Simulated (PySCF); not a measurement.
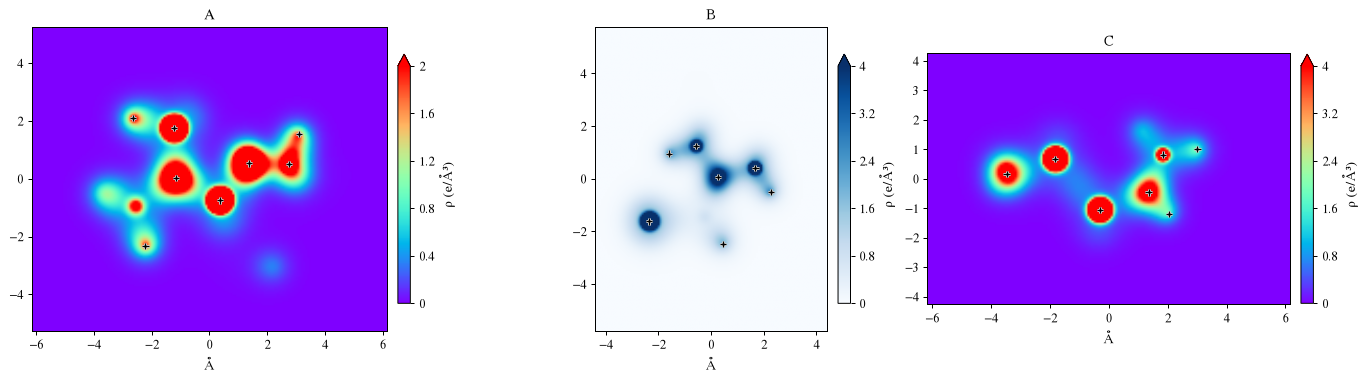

The electron density of 3 systems, each on a plane through atoms (crosses mark nuclei in the plane).

All numbers below come from PBE0/pcSseg-1, SCF density, gas phase, non-relativistic in PySCF 2.14.0.

System 1: BH₉N₂Si₂ (SMILES BN[SiH2][SiH2]N), the plane of atoms N2, Si3 and Si4. Geometry: GFN2-xTB.

```xyz
14

B    -2.4815    0.2296   -0.3111
N    -1.8701   -0.6038    0.6176
Si   -0.1772   -0.8660    0.9824
Si    1.1591    0.6821   -0.0952
N     2.8433    0.5538    0.2878
H    -3.6513    0.2407   -0.4057
H    -1.8058    0.9100   -0.9865
H    -2.4887   -1.1755    1.1750
H    -0.1251   -0.8385    2.4611
H     0.0720   -2.2843    0.6412
H     0.8545    2.0709    0.2737
H     1.1598    0.5434   -1.5566
H     3.3600   -0.2436   -0.0456
H     3.1502    0.7809    1.2196
```

System 2: C₃H₁₀N₂SSi, the plane of atoms N2, C1 and H9. Geometry: GFN2-xTB.

| atom | x (Å) | y (Å) | z (Å) |
| --- | --- | --- | --- |
| C | -0.4071 | -1.5213 | 0.7635 |
| N | -0.4577 | -0.2954 | 0.0033 |
| C | 0.8304 | 0.0758 | -0.5395 |
| C | 1.7801 | 0.5081 | 0.5463 |
| N | 3.0117 | 0.3015 | 0.6292 |
| Si | -1.9655 | 0.3085 | -0.5420 |
| S | -1.6281 | 2.2597 | -1.3756 |
| H | 0.3603 | -1.4527 | 1.5378 |
| H | -1.3694 | -1.6991 | 1.2351 |
| H | -0.1724 | -2.3780 | 0.1219 |
| H | 1.2692 | -0.7525 | -1.1163 |
| H | 0.6957 | 0.9261 | -1.2168 |
| H | 1.3232 | 1.0802 | 1.3502 |
| H | 3.4107 | -0.2396 | -0.1386 |
| H | -2.6119 | -0.4020 | -1.6428 |
| H | -2.8275 | 0.4452 | 0.6264 |
| H | -1.2488 | 2.8472 | -0.2518 |

System 3: C₄H₁₅NOSi₃, the plane of atoms Si3, O4 and C5. Geometry: GFN2-xTB.

```xyz
24

C    -0.4624    2.9389    0.0164
C     0.3028    1.9040    0.3247
Si    0.2112    0.2144   -0.5115
O    -0.9115   -0.7353    0.1784
C    -2.2628   -0.4373    0.3696
C    -3.0428   -0.4276   -0.9369
N     1.6457   -0.7170   -0.2483
Si    1.4675   -2.3271    0.4026
Si    3.1864    0.0154   -0.5591
H    -1.2005    2.8824   -0.7686
H    -0.3936    3.8914    0.5217
H     1.0314    2.0258    1.1182
H    -0.0319    0.3678   -1.9543
H    -2.3586    0.5371    0.8643
H    -2.6594   -1.2099    1.0366
H    -2.8922   -1.3687   -1.4595
H    -2.6944    0.3825   -1.5716
H    -4.1031   -0.2931   -0.7392
H     2.8101   -2.9116    0.3748
H     0.9841   -2.2759    1.7839
H     0.5666   -3.0994   -0.4509
H     3.8088    0.4393    0.7007
H     2.9461    1.1798   -1.4102
H     4.0408   -0.9563   -1.2411
```

Q: Which map belongs to which system?

A: Panel A is system 3, C₄H₁₅NOSi₃: the plane holds Si, O, C, N and H. C–O (1.40 Å): the density is about 2.1 e/Å³ at the midpoint, with its minimum of 1.8 e/Å³ about 0.5 Å from C. Panel B is system 2, C₃H₁₀N₂SSi: the plane holds C, N, S and H. Panel C is system 1, BH₉N₂Si₂: the plane holds B, N, Si and H. B–N (1.39 Å): ρ is about 2 e/Å³ halfway.

Cost: 3 timed runs behind this (PBE0/pcSseg-1 NMR shielding; inputs of 14 to 24 atoms) needed 42 s to 3.4 min of wall time each, on one thread of Intel Xeon at 2.5 GHz. The hosts were shared with other jobs, which can slow a run.
